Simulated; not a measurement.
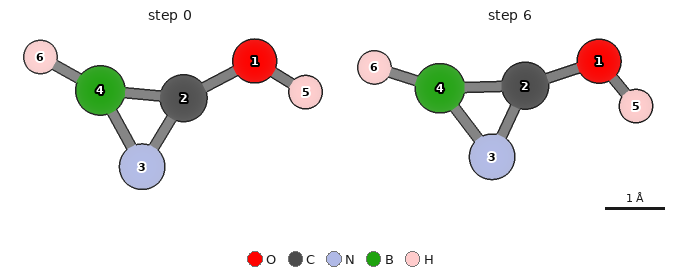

The structure of CH₂BNO before (left) and after (right) a relaxation, at one scale.

Style: ball-and-stick. Shown face on.

The run prepares the start of a later molecular dynamics calculation, from a guessed geometry.

Method: RKS PBE/6-31G. Settings: no spin polarisation; force threshold 0.02 eV/Å; at most 40 steps.

### What changed between the two?

The energy falls by 0.376 eV in 6 geometry steps. Largest force component: 1.2 eV/Å at the start, 0.0097 eV/Å at the end. The largest move after the best rigid fit is that of H5, 0.29 Å. By element the largest moves are H 0.29 Å, N 0.24 Å, C 0.22 Å, O 0.08 Å, B 0.06 Å. Near-neighbour distances that change, for instance: O1–C2 1.386 → 1.341 Å, C2–B4 1.439 → 1.471 Å, C2–N3 1.379 → 1.352 Å, O1–H5 1.027 → 1.000 Å. Bond angles that change, for instance: O1–C2–B4 146.8° → 163.4°, O1–C2–N3 148.7° → 133.3°, C2–O1–H5 120.7° → 111.1°. The run took about 6 core-seconds on a shared host.
